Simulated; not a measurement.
# Bands by layer and vacuum level of TiN(100) with 1 of 4 top-layer N replaced by F, part 2 of 3

Wanted: the bands by layer, the work function or ionisation potential, and valence spectra of TiN(100) with 1 of 4 top-layer N replaced by F.

DFT, PBE, plane-wave PAW, default files, scalar-relativistic.

So far: Set-up; Relaxation.

### 2. Relaxation (continued)

Step by step:

| step | energy less that of the first step (eV) | largest force component (eV/Å) |
| --- | --- | --- |
| 1 | 0.0000 | 2.0164 |
| 2 | -1.5620 | 1.7179 |
| 3 | -1.8875 | 1.3821 |
| 4 | -2.1746 | 0.4188 |
| 5 | -2.2162 | 0.2530 |
| 6 | -2.2791 | 0.1751 |
| 7 | -2.3135 | 0.3501 |
| 8 | -2.3061 | 0.4971 |
| 9 | -2.3222 | 0.0212 |

Relaxation step 8 was tried and not accepted.

The run keeps the 8 symmetry operations that it works with, so distortions that break them were not tested.

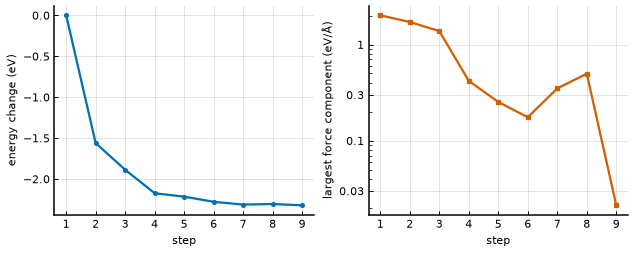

Energy and largest force along the relaxation.

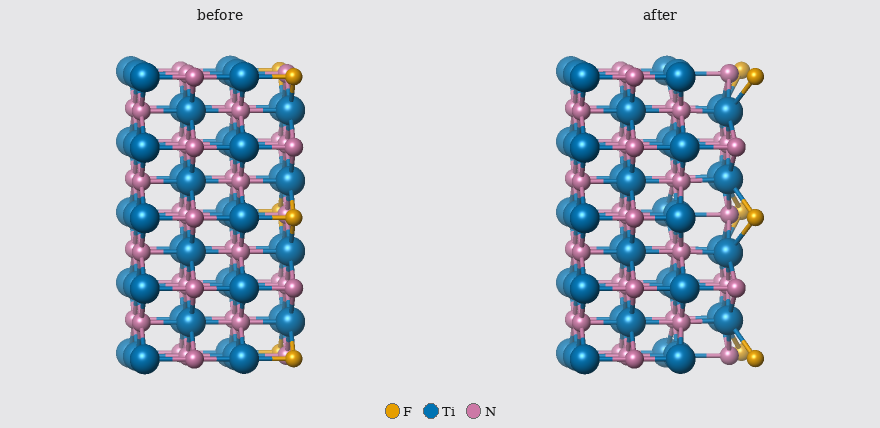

The structure before and after the relaxation, drawn at the same scale.

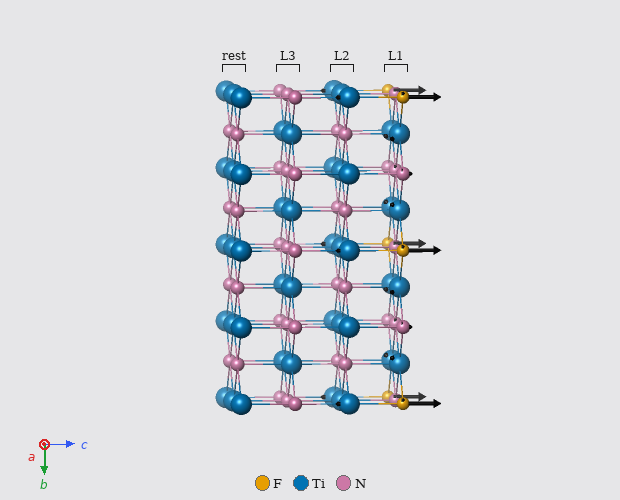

Displacements in the relaxation, exaggerated; the longest in the cell stands for 0.92 Å. 1×2×1 cells are drawn. Some periodic images of atoms are drawn too.

The atoms that moved most (Å):

```csv
atom,dx,dy,dz,length
F1,0.000,0.000,0.924,0.924
Ti9,0.000,0.000,-0.147,0.147
Ti8,-0.065,-0.065,-0.079,0.121
Ti6,-0.065,0.065,-0.079,0.121
Ti4,0.065,-0.065,-0.079,0.121
Ti2,0.065,0.065,-0.079,0.121
N5,0.000,0.000,0.106,0.106
N3,0.000,0.000,0.106,0.106
```

The relaxed structure:

```xyz
32
Lattice="5.9991 0.0000 0.0000 0.0000 5.9991 0.0000 0.0000 0.0000 20.3630" Properties=species:S:1:pos:R:3
F     0.0000    0.0000   14.2868
Ti    1.5648    1.5648   13.2842
N     0.0000    2.9995   13.4687
Ti    1.5648    4.4343   13.2842
N     2.9995    0.0000   13.4687
Ti    4.4343    1.5648   13.2842
N     2.9995    2.9995   13.4236
Ti    4.4343    4.4343   13.2842
Ti    0.0000    0.0000   11.0946
N     1.4937    1.4937   11.2701
Ti    0.0000    2.9995   11.2687
N     1.4937    4.5054   11.2701
Ti    2.9995    0.0000   11.2687
N     4.5054    1.4937   11.2701
Ti    2.9995    2.9995   11.2256
N     4.5054    4.5054   11.2701
N     0.0000    0.0000    9.1210
Ti    1.4998    1.4998    9.1210
N     0.0000    2.9995    9.1210
Ti    1.4998    4.4993    9.1210
N     2.9995    0.0000    9.1210
Ti    4.4993    1.4998    9.1210
N     2.9995    2.9995    9.1210
Ti    4.4993    4.4993    9.1210
Ti    0.0000    0.0000    7.0000
N     1.4998    1.4998    7.0000
Ti    0.0000    2.9995    7.0000
N     1.4998    4.4993    7.0000
Ti    2.9995    0.0000    7.0000
N     4.4993    1.4998    7.0000
Ti    2.9995    2.9995    7.0000
N     4.4993    4.4993    7.0000
```

Numbers from this step:

```
free energy               : -46610.1078 eV
energy at zero smearing   : -46610.0235 eV
smearing term TS          : 0.1685 eV
Fermi energy              : 5.581 eV
symmetry operations       : 8
work function, upper face : 2.987 eV
work function, lower face : 2.431 eV
```

The relaxation ends 73 meV an atom lower, with a largest force component of 0.021 eV/Å on the free atoms. No moment survives the cycle: this start ends non-magnetic.

### 3. Bands by layer

This is the main run. States are solved along the surface zone's path and weighed by where they lie along the normal, since photoemission sees the top layers. The cell holds 4 small cells, so the bands are unfolded.

Contents of input.yaml:

```yaml
crystal:
  lattice:
    - [5.9990939316, 0.0, 0.0]
    - [0.0, 5.9990939316, 0.0]
    - [0.0, 0.0, 20.363]
  atoms:
    - { symbol: F, position: [0.0, 0.0, 0.7016038674] }
    - { symbol: Ti, position: [0.2608325632, 0.2608325632, 0.652370939], spin: -0.6 }
    - { symbol: "N", position: [0.0, 0.5, 0.6614306131] }
    - { symbol: Ti, position: [0.2608325632, 0.7391674368, 0.652370939], spin: -0.6 }
    - { symbol: "N", position: [0.5, 0.0, 0.6614306131] }
    - { symbol: Ti, position: [0.7391674368, 0.2608325632, 0.652370939], spin: -0.6 }
    - { symbol: "N", position: [0.5, 0.5, 0.6592146822] }
    - { symbol: Ti, position: [0.7391674368, 0.7391674368, 0.652370939], spin: -0.6 }
    - { symbol: Ti, position: [0.0, 0.0, 0.5448422586], spin: 0.6 }
    - { symbol: "N", position: [0.2489897688, 0.2489897688, 0.5534616822] }
    - { symbol: Ti, position: [0.0, 0.5, 0.5533895076], spin: 0.6 }
    - { symbol: "N", position: [0.2489897688, 0.7510102312, 0.5534616822] }
    - { symbol: Ti, position: [0.5, 0.0, 0.5533895076], spin: 0.6 }
    - { symbol: "N", position: [0.7510102312, 0.2489897688, 0.5534616822] }
    - { symbol: Ti, position: [0.5, 0.5, 0.5512734627], spin: 0.6 }
    - { symbol: "N", position: [0.7510102312, 0.7510102312, 0.5534616822] }
    - { symbol: "N", position: [0.0, 0.0, 0.447920248] }
    - { symbol: Ti, position: [0.25, 0.25, 0.447920248], spin: -0.6 }
    - { symbol: "N", position: [0.0, 0.5, 0.447920248] }
    - { symbol: Ti, position: [0.25, 0.75, 0.447920248], spin: -0.6 }
    - { symbol: "N", position: [0.5, 0.0, 0.447920248] }
    - { symbol: Ti, position: [0.75, 0.25, 0.447920248], spin: -0.6 }
    - { symbol: "N", position: [0.5, 0.5, 0.447920248] }
    - { symbol: Ti, position: [0.75, 0.75, 0.447920248], spin: -0.6 }
    - { symbol: Ti, position: [0.0, 0.0, 0.343760743], spin: 0.6 }
    - { symbol: "N", position: [0.25, 0.25, 0.343760743] }
    - { symbol: Ti, position: [0.0, 0.5, 0.343760743], spin: 0.6 }
    - { symbol: "N", position: [0.25, 0.75, 0.343760743] }
    - { symbol: Ti, position: [0.5, 0.0, 0.343760743], spin: 0.6 }
    - { symbol: "N", position: [0.75, 0.25, 0.343760743] }
    - { symbol: Ti, position: [0.5, 0.5, 0.343760743], spin: 0.6 }
    - { symbol: "N", position: [0.75, 0.75, 0.343760743] }
magnetization:
  spin_polarized: true
kpoints:
  mp_grid: { grid: [6, 6, 1] }
scf:
  occupations: { method: fermi_dirac, width: 0.05 }
  n_extra_bands: 23
hamiltonian:
  xc: pbe
  pseudopotentials: { kind: paw }
output:
  forces: true
  write_potential: true
  volumetric_format: []
  dos:
    projected:
      site_lists:
        layer_1: [0, 1, 2, 3, 4, 5, 6, 7]
        layer_2: [8, 9, 10, 11, 12, 13, 14, 15]
        layer_3: [16, 17, 18, 19, 20, 21, 22, 23]
        other_layers: [24, 25, 26, 27, 28, 29, 30, 31]
    de: 0.05
    e_range: [-30, 12]
    method: { smearing: { sigma: 0.15, scheme: gaussian } }
  eigenstates:
    kpoints:
      - [0.0, 0.0, 0.0]
      - [-0.07142857, -0.07142857, 0.0]
      - [-0.14285714, -0.14285714, 0.0]
      - [-0.21428571, -0.21428571, 0.0]
      - [-0.28571429, -0.28571429, 0.0]
      - [-0.35714286, -0.35714286, 0.0]
      # [... 24 more points ...]
      - [0.0, -0.2, 0.0]
      - [0.0, -0.1, 0.0]
    e_range: [-8.0, 4.0]
    unfold:
      supercell_matrix: [[2, 0, 0], [0, 2, 0], [0, 0, 1]]
      layers:
        axis: 3
        edges: [0.147326, 0.412271, 0.591093, 0.591193, 0.898036]
efield:
  axis: 3
  dipole_correction: true
```

Started as:

```sh
$ dft run input.yaml --threads 4 --pin off --max-ram 8192MiB --backend cpu --events-out ev --progress --plain --runs-dir out
```

Numbers of over 12 decimals in the logs are rounded to 6 here.

Log:

```text
[...]
Crystal: 32 atoms, lattice volume = 732.847 Å³
Basis set: ecut = 420 eV, 14329 PW (Γ), exchange–correlation on 90×90×288 points (8 copies of the dense FFT grid, shifted against one another)
Bands: 160, of which v1, the nominal top of the filled ones, is band 137 counted from 1 (136 counted from 0)
Symmetry: 8 space group operations
k-points: 10 of 36
[...]
Starting moments: Σ|m| = 9.6 μB on 16 of 32 sites
[...]
SCF iter   1: F=—  HF=-46659.864907 eV  |F-HF|=—  |Δ(HF+E_count)|=         —  Δρ=6.73e-2 (↑6.73e-2 ↓6.72e-2)  dr2=1.89e2  dr2_m=1.98e0  M=0.100 μB ∫|m|=1.682 μB  β_m=0.30  ethr=3.10e-3  p=0.000 e·Å  D=6.84e-7 V/Å  ΔV_dip=-0.00 eV  dr2_dipole=6.18e-3  V_vac-E_F(+/−)=7.82/7.82 eV  ⟨swp⟩=8.1  Hψ=14500  notcnv=0  defer=5
[...]
SCF iter  15: F=-46610.107748 eV  HF=-46610.107748 eV  |F-HF|=5.34e-9  |Δ(HF+E_count)|=   1.20e-8  Δρ=4.47e-7 (↑3.49e-7 ↓4.47e-7)  dr2=5.77e-9  dr2_m=2.30e-10  M=0.000 μB ∫|m|=0.000 μB  ethr=8.08e-12  p=-0.111 e·Å  D=-2.73e-2 V/Å  ΔV_dip=0.56 eV  dr2_dipole=1.30e-11  V_vac-E_F(+/−)=2.99/2.43 eV  ⟨swp⟩=28.9  Hψ=28577  notcnv=0
[...]
SCF 1 converged in 15 iterations: F = -46610.107748 eV  dr2 = 5.77e-9
[...]
NSCF: frozen V_eff on 32 k-points
efield: sawtooth ramp at fractional position 0.9727 (kept from the solve that this one continues, or follows in the run), width 0.1000; the density the first Hamiltonian is built on has a dipole p = -0.111 e·Å; the dipole correction subtracts the counter field D = -2.73e-2 V/Å, which shifts the + side's vacuum level by +0.56 eV against the − side's; the planar-averaged density in the ramp window peaks in size at 5.3e-5 e/Å³
SCF converged after 15 iterations
Magnetization: 0.0001 μB (137.0001 up, 136.9999 down)
Absolute magnetization: 0.0001 μB (∫|ρ↑−ρ↓|, with the PAW one-centre terms)
[...]
Per-site moments (μB) at R_I (Å): [(1.7252127630362488e-6, 1.002130), (2.4822708802859966e-6, 0.831845), (-6.736295215308014e-8, 0.879034), (2.4822708801858185e-6, 0.831845), (-6.73629520033745e-8, 0.879034), (2.4822708802955876e-6, 0.831845), (5.916403816199582e-7, 0.838974), (2.4822708801641306e-6, 0.831845), (1.130859793127657e-5, 0.814119), (-4.2518146029698675e-7, 0.831845), (2.154116390814941e-6, 0.874920), (-4 [...]
Free energy (F): -46610.107748 eV
[...]
Internal energy: -46609.939280 eV  (E = F + TS)
E sigma→0 (E₀):  -46610.023514 eV
Entropy (-TS):   -0.168468 eV (-5.265 meV/atom)
Fermi energy:    5.568800 eV
Dipole field:    D = -0.027323 V/Å  (p = -0.110657 e·Å, saw-weighted, corrected)
Work function:   Φ+ = 2.9881 eV   Φ− = 2.4307 eV
[...]
--- Forces (eV/Å), atoms counted from 1 ---
  atom   1  F      0.00000000     0.00000000     0.02118720
  atom   2  Ti     0.00740175     0.00740175    -0.01694205
  atom   3  N      0.00000000    -0.00000000     0.00781932
  atom   4  Ti     0.00740175    -0.00740175    -0.01694205
  atom   5  N     -0.00000000    -0.00000000     0.00781932
  atom   6  Ti    -0.00740175     0.00740175    -0.01694205
  atom   7  N     -0.00000000    -0.00000000    -0.00597547
  atom   8  Ti    -0.00740175    -0.00740175    -0.01694205
  atom   9  Ti     0.00000000    -0.00000000     0.01772930
  atom  10  N     -0.00285083    -0.00285083     0.00340577
  atom  11  Ti    -0.00000000     0.00000000     0.01153178
  atom  12  N     -0.00285083     0.00285083     0.00340577
  atom  13  Ti     0.00000000     0.00000000     0.01153178
  atom  14  N      0.00285083    -0.00285083     0.00340577
  atom  15  Ti     0.00000000    -0.00000000     0.01862707
  atom  16  N      0.00285083     0.00285083     0.00340577
  atom  17  N     -0.00000000     0.00000000    -0.99698714
  atom  18  Ti    -0.01147038    -0.01147038     0.17537797
  atom  19  N     -0.00000000    -0.00000000    -0.79151098
  atom  20  Ti    -0.01147038     0.01147038     0.17537797
  atom  21  N     -0.00000000     0.00000000    -0.79151098
  atom  22  Ti     0.01147038    -0.01147038     0.17537797
  atom  23  N     -0.00000000     0.00000000    -0.93958055
  atom  24  Ti     0.01147038     0.01147038     0.17537797
  atom  25  Ti     0.00000000    -0.00000000     2.03075632
  atom  26  N      0.06456180     0.06456180    -1.22328451
  atom  27  Ti     0.00000000    -0.00000000     1.89751237
  atom  28  N      0.06456180    -0.06456180    -1.22328451
  atom  29  Ti     0.00000000     0.00000000     1.89751237
  atom  30  N     -0.06456180     0.06456180    -1.22328451
  atom  31  Ti     0.00000000     0.00000000     1.84938148
  atom  32  N     -0.06456180    -0.06456180    -1.22328451
  max |Σ_I F_I| component: 7.19e-5 eV/Å
--- Band table (eV; the first three rows and the last of 20) ---
  k-point 0 ↑: bands = [... 133 lower, 4.8591, 5.1901, 5.2157, 5.2157, 5.5309, 5.5309, 5.5583, 6.3047, ... 19 higher]
  k-point 1 ↑: bands = [... 133 lower, 5.0166, 5.0818, 5.2713, 5.3371, 5.5232, 5.5521, 5.6275, 6.0296, ... 19 higher]
  k-point 2 ↑: bands = [... 133 lower, 5.1097, 5.2834, 5.3759, 5.4967, 5.5554, 5.6282, 5.7035, 5.7281, ... 19 higher]
  k-point 9 ↓: bands = [... 133 lower, 5.6359, 5.7467, 5.7667, 5.7667, 5.8935, 5.8935, 6.1598, 6.2241, ... 19 higher]
```

Run time: 12 min. Hardware: 4 threads of Intel Xeon at 2.80GHz (Skylake/Cascade Lake), shared host; peak memory 5.3 GiB; 44 min of CPU time.

Numbers from this step:

* free energy: -46610.1077 eV
* Fermi energy: 5.569 eV
* zero of energy: Fermi level
* share of occupied states in no projected shell: 0.0073 of the occupied states in the window
* DOS at the Fermi level: 20.03 states/eV/cell
* work function, upper face: 2.988 eV
* work function, lower face: 2.430 eV

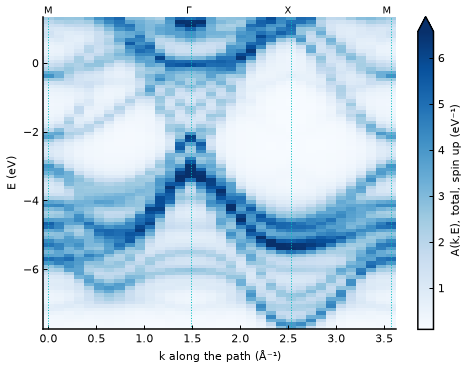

A(k,E), total, spin up over k along the path and E. Zero: Fermi level.

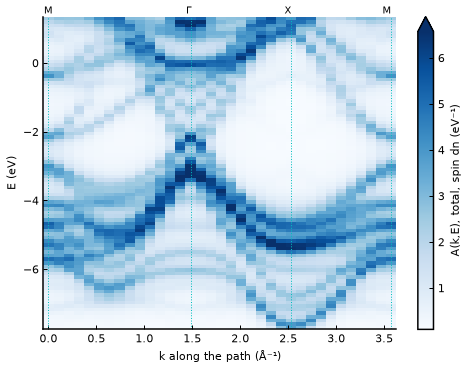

A(k,E), total, spin dn over k along the path and E. Zero: Fermi level.

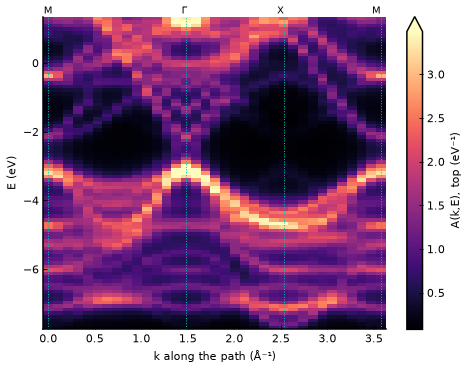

A(k,E), top over k along the path and E. Zero: Fermi level.

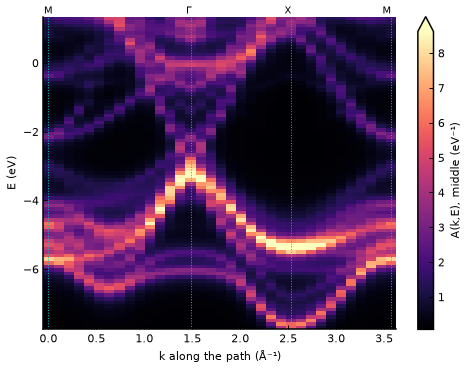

A(k,E), middle over k along the path and E. Zero: Fermi level.

Peaks of A(k,E) at the labelled points: for each region the eleven nearest the zero at most, each over 6 % of that point's highest, and the highest may be left out; weight and spread sum the levels within three half widths or 0.3 eV, so near peaks share levels. Peaks of the spectral function, the first 40 of 84 rows:

```csv
point,weight on,E (eV),A (1/eV),weight near the peak,rms spread of levels (eV)
M,total,-7.14,1.69,0.655,0.056
M,total,-6.46,1.818,1.38,0.229
M,total,-5.72,10.08,7.628,0.244
M,total,-5.28,9.748,4.365,0.077
M,total,-4.7,11.02,5.134,0.061
M,total,-4.12,8.829,3.728,0.045
M,total,-3.02,8.293,4.886,0.113
M,total,-2.12,7.86,3.726,0.047
M,total,-0.36,8.433,4.391,0.113
M,total,0.82,2.792,1.834,0.188
M,top,-7.14,1.474,0.65,0.053
M,top,-6.48,1.25,0.456,0.075
M,top,-6.02,2.178,1.023,0.1
M,top,-5.3,1.905,0.971,0.17
M,top,-4.72,2.672,1.221,0.045
M,top,-4.1,1.057,0.458,0.089
M,top,-3.2,3.269,2.063,0.117
M,top,-2.12,1.612,0.716,0.034
M,top,-0.36,2.961,1.469,0.089
M,top,0.84,0.779,0.636,0.187
M,middle,-5.72,7.843,4.88,0.193
M,middle,-5.28,5.42,2.374,0.083
M,middle,-4.7,6.231,3.025,0.065
M,middle,-4.12,3.645,1.446,0.029
M,middle,-3.02,1.536,0.803,0.116
M,middle,-2.12,3.165,1.535,0.048
M,middle,-0.36,2.586,1.377,0.122
M,middle,0.82,1.014,0.607,0.183
Γ,total,-6.46,1.97,2.849,0.18
Γ,total,-6.06,5.42,2.834,0.171
Γ,total,-5.52,4.55,1.986,0.082
Γ,total,-4.76,2.831,1.382,0.131
Γ,total,-3.94,4.792,1.769,0.066
Γ,total,-3.26,16.3,12.74,0.182
Γ,total,-2.2,12.94,6.139,0.05
Γ,total,-1.36,5.259,1.94,0
Γ,total,-0.7,5.698,3.142,0.167
Γ,total,-0.04,12.07,6.337,0.133
Γ,total,1.12,13.94,11.85,0.244
Γ,top,-6.04,1.271,0.978,0.227
```

The DOS has structure finer than the step of the table below, so its rows give means over 2 eV, whole bins alone (the curve runs from -26.8 to 1.07 eV). Peaks (eV: height): total -24.9: 6.67, -15.2: 25.4, -14.6: 19.2, -5.1: 39.4; N 2p -5.1: 25.5; Ti 3d -15.3: 3.34, -5.1: 12.2; F 2p -6.9: 8.91; Ti 4s -15.3: 2.20, -14.6: 1.12, -6.6: 1.74, 0.3: 1.11.

* holds the states left over by the projection beside any projected weight of its own. The DOS by E, zero at the Fermi level; means over each step; 7 of 8 lines; values in states/eV/cell:

| E (eV) | total | N 2p | Ti 3d | F 2p | Ti 4s | Ti 4p* | N 2s |
| --- | --- | --- | --- | --- | --- | --- | --- |
| -24 | 0.830 | 2.7e-4 | 0.0146 | 4.9e-4 | 0.0251 | 0.00314 | 1.2e-4 |
| -22 | 0 | 0 | 0 | 0 | 0 | 0 | 0 |
| -20 | 0 | 0 | 0 | 0 | 0 | 0 | 0 |
| -18 | 0.00199 | 0 | 0 | 0 | 9.9e-4 | 2.1e-5 | 9.6e-4 |
| -16 | 9.10 | 0.0359 | 1.03 | 1.1e-4 | 1.40 | 0.209 | 6.41 |
| -14 | 5.90 | 0.0207 | 0.705 | 6.7e-4 | 0.353 | 0.115 | 4.69 |
| -12 | 0 | 0 | 0 | 0 | 0 | 0 | 0 |
| -10 | 0 | 0 | 0 | 0 | 0 | 0 | 0 |
| -8 | 2.73 | 1.08 | 0.558 | 0.712 | 0.330 | 0.0227 | 0.0294 |
| -6 | 21.8 | 12.8 | 5.26 | 1.97 | 1.16 | 0.467 | 0.198 |
| -4 | 23.0 | 15.4 | 6.71 | 0.0802 | 0.254 | 0.406 | 0.131 |
| -2 | 3.61 | 0.805 | 2.70 | 0.0155 | 0.0214 | 0.0570 | 0.00685 |
| 0 | 17.3 | 1.48 | 14.6 | 0.0731 | 0.603 | 0.360 | 0.126 |

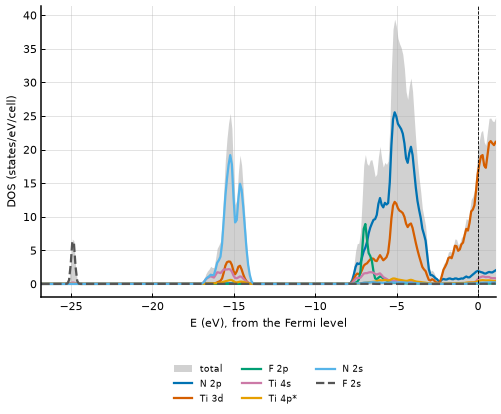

DOS against E.

Sums over each group's atoms; a table of it gives point samples, which can step over narrow peaks. Table of DOS of the group by E, zero at the Fermi level; 7 of 18 lines; values in states/eV:

```
E (eV)  other layers: N 2p  layer 3: N 2p  layer 2: N 2p  other layers: Ti 3d  layer 1: Ti 3d  layer 2: Ti 3d  layer 3: Ti 3d
   -18                   0              0              0                    0               0               0               0
   -16             0.00739         0.0114        0.00973               0.0130          0.0266           0.121          0.0985
   -14              4.1e-4         4.7e-4        0.00169              0.00661          0.0376          0.0230         0.00535
   -12                   0              0              0                    0               0               0               0
   -10                   0              0              0                    0               0               0               0
    -8              8.6e-4        0.00300        0.00598               4.0e-4          8.6e-4         0.00205         0.00199
    -6                2.41           3.74           3.92                0.838           0.799            1.28            1.11
    -4                7.64           2.96           2.66                 2.62            2.15            1.70            1.44
    -2               0.363         0.0931         0.0919                0.617           0.537           0.766           0.745
     0               0.525          0.609          0.470                 5.36            3.94            3.65            3.58
```

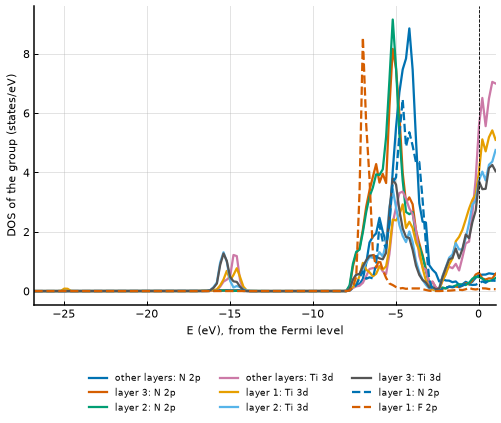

DOS of the group against E.

Simulated valence spectra by photon energy, shown to 13 eV, since a deeper line would dwarf them at some energies; the 100 % can be that line's tail at the edge; this run's widths, added to any smearing of the DOS itself: Gaussian 0.6 eV, Lorentzian 0.1 eV plus 0.05 an eV of depth. Table of intensity by binding energy, zero at the Fermi level; values in % of the maximum within 13 eV:

| binding energy (eV) | 21.2 eV | 60 eV | 150 eV | 1486.7 eV | 5950 eV |
| --- | --- | --- | --- | --- | --- |
| 0 | 19.9 | 33.5 | 41.6 | 41.3 | 21.3 |
| 2 | 11.3 | 16.3 | 19.4 | 18.3 | 7.28 |
| 4 | 76.5 | 77.2 | 75.4 | 73.0 | 40.1 |
| 6 | 56.1 | 60.3 | 61.1 | 77.9 | 86.3 |
| 8 | 6.61 | 9.10 | 9.75 | 15.4 | 19.8 |
| 10 | 0.952 | 1.52 | 1.96 | 7.07 | 9.20 |
| 12 | - | 1.49 | 2.61 | 16.3 | 22.0 |

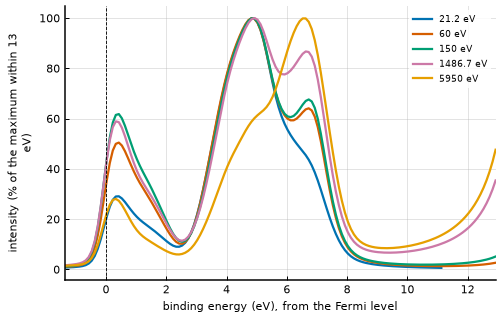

Intensity, plotted against binding energy.

(Part 2 of 3 ends here.)

[Logs are printed without paths, hosts, clocks, repeated set-up lines and the standing remarks that a program may print on its own settings, such as how far it seeks lower states.]

[Hosts, paths, dates, database ids (printed as entryN), source tags and the programs' standing remarks are cut or masked in the printed files.]

[Maps of the electrostatic potential energy from the program leave out the sawtooth potential of an applied field or a dipole correction, so their vacuum need not be flat; work functions include it.]
